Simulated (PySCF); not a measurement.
# C₂H₃F₂Ga: NMR shifts at several levels of theory

Aim: compute the NMR shifts of C₂H₃F₂Ga (`F/C=[CH]\[GaH][F]`) at several levels, and see how far they spread and what each costs.

Computed with PySCF 2.14.0, with density-fitted response routines of our own, on a single molecule in the gas phase. Atoms are numbered from 0 throughout.

### Step 1. The starting structure

8 atoms, charge 0, multiplicity 1; geometry from: GFN2-xTB. The atoms were then displaced at random by about 0.01 Å, so the start is not that level's minimum.

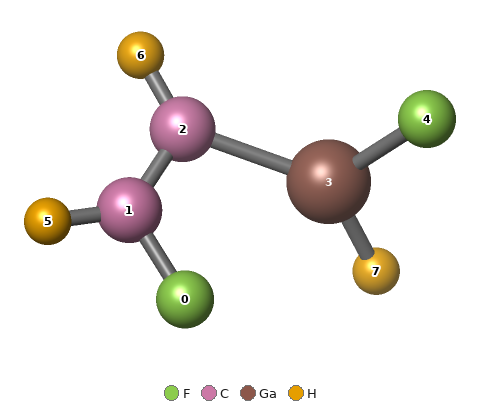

As it starts; fluorine green, carbon pink, gallium brown, hydrogen amber, atoms numbered.

### Step 2. Optimising the geometry at PBE0-D3(BJ)/def2-SVP

What the job is given:

```
{"job": {"xc": "PBE0", "basis": "def2-SVP", "d3": "d3bj", "grid": 1, "shake": 0.01, "kind": "geom"}, "charge": 0, "multiplicity": 1}
F      0.693910     1.443560     0.251510
C      1.296170     0.256910     0.016470
C      0.491740    -0.767650    -0.231360
Ga    -1.323800    -0.008590    -0.069300
F     -2.374380    -0.639560     1.200060
H      2.373590     0.362550     0.074090
H      0.943080    -1.745630    -0.397500
H     -2.045170     1.079290    -0.896450
```

The run is started by

```
$ OMP_NUM_THREADS=1 python probes_run.py task.json out
```

The driver reads the jobs from task.json and runs them one after another.

Output:

```text
step   0  E = -2201.56479312  max force = 0.013379
step   1  E = -2201.56808067  max force = 0.005068
step   2  E = -2201.56914129  max force = 0.013632
step   3  E = -2201.56907998  max force = 0.014786
step   4  E = -2201.57038134  max force = 0.003268
step   5  E = -2201.57057505  max force = 0.001079
step   6  E = -2201.57096734  max force = 0.007018
step   7  E = -2201.57176126  max force = 0.010728
step   8  E = -2201.57264267  max force = 0.010662
step   9  E = -2201.57306022  max force = 0.002086
step  10  E = -2201.57316294  max force = 0.001640
step  11  E = -2201.57318103  max force = 0.000543
step  12  E = -2201.57318598  max force = 0.000162
optimisation converged
```

It took 54 s on 1 thread of Arm Neoverse V1, shared host; peak memory 0.42 GiB.

Step by step: (the energy doesn't fall at every step)

| step | energy from step 0 (eV) | largest force component (eV/Å) |
| --- | --- | --- |
| 0 | 0.0000 | 0.6880 |
| 1 | -0.0895 | 0.2606 |
| 2 | -0.1183 | 0.7010 |
| 3 | -0.1167 | 0.7603 |
| 4 | -0.1521 | 0.1680 |
| 5 | -0.1573 | 0.0555 |
| 6 | -0.1680 | 0.3609 |
| 7 | -0.1896 | 0.5517 |
| 8 | -0.2136 | 0.5483 |
| 9 | -0.2250 | 0.1073 |
| 10 | -0.2278 | 0.0843 |
| 11 | -0.2282 | 0.0279 |
| 12 | -0.2284 | 0.0083 |

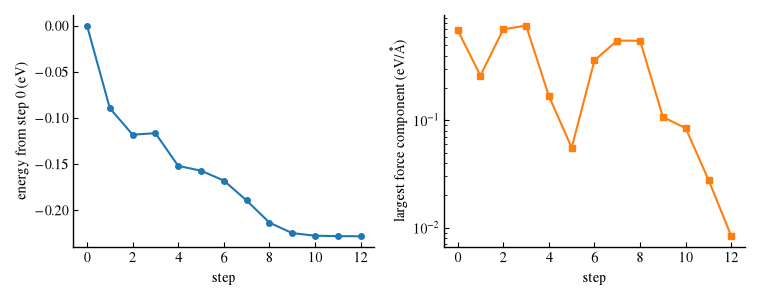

Energy and force, step by step.

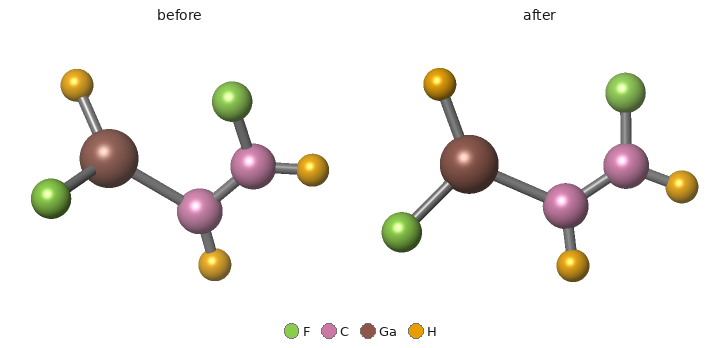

The geometry before (left) and after (right).

Close pairs (by a distance rule), those that changed most:

| bond | before (Å) | after (Å) | change (Å) |
| --- | --- | --- | --- |
| C2–Ga3 | 1.974 | 1.934 | -0.040 |
| F0–C1 | 1.351 | 1.331 | -0.020 |
| C1–H5 | 1.084 | 1.097 | +0.012 |
| Ga3–H7 | 1.545 | 1.554 | +0.008 |
| C1–C2 | 1.326 | 1.332 | +0.006 |
| C2–H6 | 1.090 | 1.094 | +0.004 |
| Ga3–F4 | 1.764 | 1.761 | -0.003 |

The final coordinates are the input of the step that follows.

| at the end point | value |
| --- | --- |
| rotational constants (GHz, main isotopes) | 11.474, 1.628, 1.427 |
| dipole moment (D) | 2.54 |

### Step 3. NMR shieldings: PBE0/6-31G*

What the job is given:

```
{"job": {"kind": "nmr", "xc": "PBE0", "basis": "6-31G*", "pop": true}, "charge": 0, "multiplicity": 1}
F      1.199303     1.633071    -0.413083
C      1.407879     0.344136    -0.153945
C      0.414834    -0.512850     0.077375
Ga    -1.452382    -0.008763     0.066032
F     -2.504428    -1.356812     0.487757
H      2.478909     0.108767    -0.158950
H      0.708681    -1.546417     0.282507
H     -2.197569     1.319703    -0.240124
```

Method: GIAO PBE0/6-31G* NMR shielding, non-relativistic, gas phase.

Output:

```text
coarse grid: 35792 points
cycle   1  E = -2201.5963156436  dE = -3.150e-02  |g| = 9.186e-01  |ddm| = 2.784e+00
cycle   2  E = -2201.2428645871  dE =  3.535e-01  |g| = 1.711e+00  |ddm| = 1.813e+00
cycle   3  E = -2201.7273057847  dE = -4.844e-01  |g| = 2.274e-01  |ddm| = 1.275e+00
cycle   4  E = -2201.7361937769  dE = -8.888e-03  |g| = 5.740e-02  |ddm| = 2.104e-01
cycle   5  E = -2201.7366260986  dE = -4.323e-04  |g| = 1.770e-02  |ddm| = 4.178e-02
cycle   6  E = -2201.7367065471  dE = -8.045e-05  |g| = 6.062e-03  |ddm| = 2.053e-02
cycle   7  E = -2201.7367143126  dE = -7.765e-06  |g| = 1.720e-03  |ddm| = 5.383e-03
final grid: 75032 points
cycle   8  E = -2201.7366934935  dE =  7.762e-07  |g| = 2.557e-03  |ddm| = 3.407e-03
cycle   9  E = -2201.7366910340  dE =  2.459e-06  |g| = 4.176e-03  |ddm| = 5.541e-03
cycle  10  E = -2201.7366949148  dE = -3.881e-06  |g| = 3.333e-04  |ddm| = 3.580e-03
cycle  11  E = -2201.7366949401  dE = -2.524e-08  |g| = 4.315e-05  |ddm| = 2.991e-04
cycle  12  E = -2201.7366949404  dE = -3.570e-10  |g| = 5.216e-06  |ddm| = 3.207e-05
converged SCF energy = -2201.7366949404

GIAO shielding tensors (ppm)
atom      isotropic    diamagn.    paramagn.     s11        s22        s33       span
  0 F      268.452     472.487    -204.035    135.401    295.434    374.519    239.118
  1 C       32.489     247.304    -214.815    -78.484     81.557     94.393    172.877
  2 C       91.923     250.689    -158.766     -4.309    113.856    166.221    170.530
  3 Ga    1590.762    2641.307   -1050.545   1447.779   1485.252   1839.255    391.477
  4 F      274.412     466.526    -192.115     92.258    307.726    423.251    330.994
  5 H       24.761      26.442      -1.681     21.981     24.416     27.887      5.906
  6 H       27.262      27.892      -0.631     25.873     26.319     29.593      3.720
  7 H       25.231      27.741      -2.510     18.779     19.522     37.391     18.612
```

Run time: 7.5 s. Hardware: 1 thread of Arm Neoverse V1, shared host; peak memory 0.47 GiB.

Shifts follow as δ = σ(reference) − σ, with reference shieldings (ppm) from runs at the same level and on the same kind of geometry: ¹H TMS 31.96, ¹³C TMS 194.1, ¹⁹F CFCl3 198.9, ⁷¹Ga GaH4- 1880. The references are single molecules in the gas phase, so shifts against H2O, NH3, PH3, H3PO4 or CFCl3 are not on the usual liquid scales and can be off by tens of ppm. Shifts against hydride references such as AlH4− lie on their own scale.

| atoms | environment | σ (ppm) | δ (ppm) |
| --- | --- | --- | --- |
| C1 | alkene CH bonded to F | 32.5 | 161.7 |
| C2 | alkene CH | 91.9 | 102.2 |
| H5 | hydrogen on an alkene CH bonded to F | 24.76 | 7.20 |
| H7 | hydrogen on a Ga bonded to C, F | 25.23 | 6.73 |
| H6 | hydrogen on an alkene CH | 27.26 | 4.70 |
| F0 | vinylic fluorine | 268.5 | -69.6 |
| F4 | fluorine bonded to Ga | 274.4 | -75.5 |
| Ga3 | Ga bonded to C, F, H | 1591 | 289 |

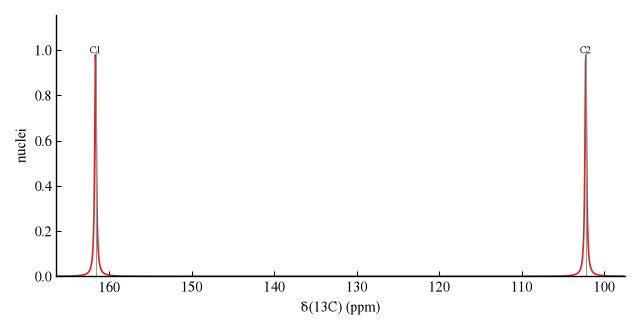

¹³C lines at the computed shifts, without couplings. Lines are broadened to a width of 0.24 ppm (Lorentzian).

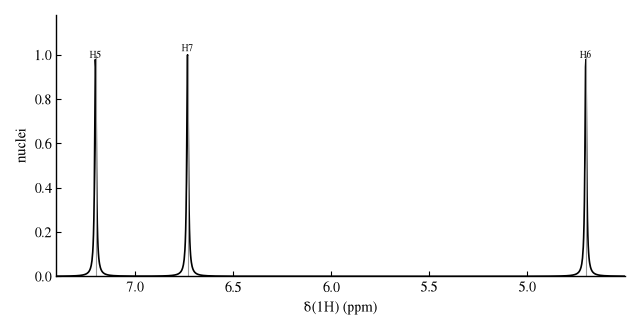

¹H lines at the computed shifts, without couplings. Lines are broadened to a width of 0.01 ppm (Lorentzian).

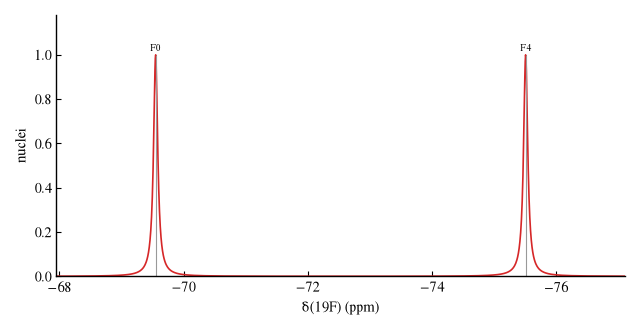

¹⁹F lines at the computed shifts, without couplings. Lines are broadened to a width of 0.08 ppm (Lorentzian).

The run also stored atomic charges by several schemes (e):

| atoms | Mulliken | IAO | Hirshfeld | ESP fit |
| --- | --- | --- | --- | --- |
| F0 | -0.28 | -0.24 | -0.06 | -0.13 |
| C1 | 0.20 | 0.20 | 0.06 | 0.07 |
| C2 | -0.28 | -0.52 | -0.20 | -0.49 |
| Ga3 | 0.36 | 0.90 | 0.48 | 0.81 |
| F4 | -0.46 | -0.53 | -0.31 | -0.42 |

Mulliken charges:

| atom | value (e) |
| --- | --- |
| F0 | -0.28 |
| C1 | 0.20 |
| C2 | -0.28 |
| Ga3 | 0.36 |
| F4 | -0.46 |
| H5 | 0.18 |
| H6 | 0.20 |
| H7 | 0.07 |

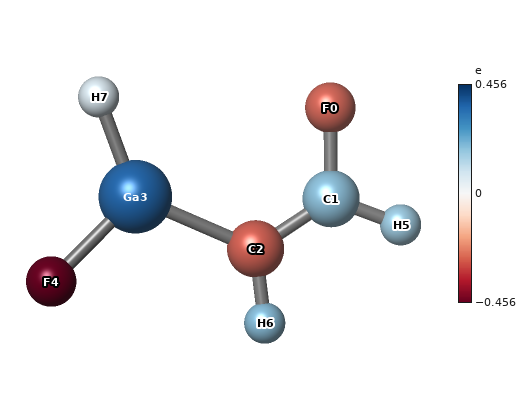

Mulliken charges, as colours on the atoms.

Mayer bond orders: F0–C1 0.95, C1–C2 1.82, C2–Ga3 1.02, Ga3–F4 0.92.

### Step 4. NMR shieldings: PBE0/def2-SVP

Same as in step 3 but for these lines:

```diff
@@ -1,2 +1,2 @@
-{"job": {"kind": "nmr", "xc": "PBE0", "basis": "6-31G*", "pop": true}, "charge": 0, "multiplicity": 1}
+{"job": {"kind": "nmr", "xc": "PBE0", "basis": "def2-SVP", "pop": true}, "charge": 0, "multiplicity": 1}
 F      1.199303     1.633071    -0.413083
```

With the program's defaults for keys left out, this is: GIAO PBE0/def2-SVP NMR shielding, non-relativistic, gas phase.

Output:

```text
coarse grid: 35792 points
cycle   1  E = -2201.4332994388  dE = -8.483e-02  |g| = 8.936e-01  |ddm| = 2.974e+00
cycle   2  E = -2201.1024984082  dE =  3.308e-01  |g| = 1.650e+00  |ddm| = 1.927e+00
cycle   3  E = -2201.5607886482  dE = -4.583e-01  |g| = 2.112e-01  |ddm| = 1.356e+00
cycle   4  E = -2201.5683604361  dE = -7.572e-03  |g| = 5.759e-02  |ddm| = 2.141e-01
cycle   5  E = -2201.5688289773  dE = -4.685e-04  |g| = 1.667e-02  |ddm| = 4.643e-02
cycle   6  E = -2201.5688986077  dE = -6.963e-05  |g| = 6.132e-03  |ddm| = 2.036e-02
cycle   7  E = -2201.5689065890  dE = -7.981e-06  |g| = 1.502e-03  |ddm| = 5.644e-03
final grid: 75032 points
cycle   8  E = -2201.5688628448  dE =  6.076e-07  |g| = 2.267e-03  |ddm| = 3.229e-03
cycle   9  E = -2201.5688608909  dE =  1.954e-06  |g| = 3.743e-03  |ddm| = 5.334e-03
cycle  10  E = -2201.5688639591  dE = -3.068e-06  |g| = 2.596e-04  |ddm| = 3.440e-03
cycle  11  E = -2201.5688639762  dE = -1.711e-08  |g| = 4.128e-05  |ddm| = 2.552e-04
cycle  12  E = -2201.5688639765  dE = -3.456e-10  |g| = 5.583e-06  |ddm| = 3.412e-05
converged SCF energy = -2201.5688639765

GIAO shielding tensors (ppm)
atom      isotropic    diamagn.    paramagn.     s11        s22        s33       span
  0 F      272.347     472.973    -200.626    137.555    290.921    388.565    251.010
  1 C       28.919     248.397    -219.478    -87.172     79.272     94.658    181.830
  2 C       89.458     254.629    -165.171    -14.498    111.192    171.680    186.177
  3 Ga    1530.323    2638.016   -1107.692   1390.530   1402.278   1798.162    407.632
  4 F      291.802     469.126    -177.324    114.956    319.811    440.639    325.683
  5 H       24.302      28.226      -3.923     21.649     23.548     27.710      6.062
  6 H       26.420      30.219      -3.799     25.024     25.378     28.859      3.835
  7 H       25.489      27.709      -2.220     19.214     20.191     37.062     17.849
```

Wall time 7.6 s (1 thread of Arm Neoverse V1, shared host); peak memory 0.65 GiB.

Key values: δ C1 164.8, C2 104.3, F0 -57.7, F4 -77.2, H5 7.04, H7 5.85 ppm.

### Step 5. NMR shieldings: PBE0/def2-TZVP

Same as in step 4 but for these lines:

```diff
@@ -1,2 +1,2 @@
-{"job": {"kind": "nmr", "xc": "PBE0", "basis": "def2-SVP", "pop": true}, "charge": 0, "multiplicity": 1}
+{"job": {"kind": "nmr", "xc": "PBE0", "basis": "def2-TZVP", "pop": true}, "charge": 0, "multiplicity": 1}
 F      1.199303     1.633071    -0.413083
```

Level: GIAO PBE0/def2-TZVP NMR shielding, non-relativistic, gas phase.

Output:

```text
coarse grid: 35792 points
cycle   1  E = -2201.9974465494  dE = -3.426e-02  |g| = 1.061e+00  |ddm| = 2.336e+00
cycle   2  E = -2201.6477141605  dE =  3.497e-01  |g| = 1.882e+00  |ddm| = 1.618e+00
cycle   3  E = -2202.1381068255  dE = -4.904e-01  |g| = 2.627e-01  |ddm| = 1.139e+00
cycle   4  E = -2202.1481375247  dE = -1.003e-02  |g| = 5.717e-02  |ddm| = 1.850e-01
cycle   5  E = -2202.1484870331  dE = -3.495e-04  |g| = 1.420e-02  |ddm| = 3.140e-02
cycle   6  E = -2202.1485261442  dE = -3.911e-05  |g| = 7.878e-03  |ddm| = 1.382e-02
cycle   7  E = -2202.1485397739  dE = -1.363e-05  |g| = 1.487e-03  |ddm| = 5.260e-03
cycle   8  E = -2202.1485401522  dE = -3.783e-07  |g| = 6.477e-04  |ddm| = 1.321e-03
final grid: 75032 points
cycle   9  E = -2202.1485439568  dE = -2.788e-08  |g| = 1.042e-03  |ddm| = 1.628e-03
cycle  10  E = -2202.1485435890  dE =  3.677e-07  |g| = 1.742e-03  |ddm| = 1.787e-03
cycle  11  E = -2202.1485441688  dE = -5.798e-07  |g| = 1.226e-04  |ddm| = 1.147e-03
cycle  12  E = -2202.1485441724  dE = -3.592e-09  |g| = 1.919e-05  |ddm| = 9.371e-05
cycle  13  E = -2202.1485441725  dE = -6.276e-11  |g| = 6.982e-06  |ddm| = 1.548e-05
converged SCF energy = -2202.1485441725

GIAO shielding tensors (ppm)
atom      isotropic    diamagn.    paramagn.     s11        s22        s33       span
  0 F      255.838     470.625    -214.786    126.027    274.288    367.200    241.172
  1 C       11.389     247.887    -236.498   -111.413     68.607     76.974    188.387
  2 C       77.625     254.092    -176.467    -33.506    105.581    160.800    194.305
  3 Ga    1420.316    2642.261   -1221.944   1247.497   1286.005   1727.447    479.950
  4 F      308.578     463.639    -155.061    147.191    328.035    450.509    303.319
  5 H       23.900      27.980      -4.079     21.143     23.017     27.541      6.398
  6 H       26.312      29.734      -3.422     24.838     25.180     28.917      4.078
  7 H       25.525      27.174      -1.648     19.401     20.420     36.754     17.353
```

Wall time 19 s (1 thread of Arm Neoverse V1, shared host); peak memory 0.86 GiB.

This run: δ C1 175.3, C2 109.0, F0 -77.0, F4 -129.7, H5 7.58, H7 5.96 ppm.

[end of part 1 of 2]
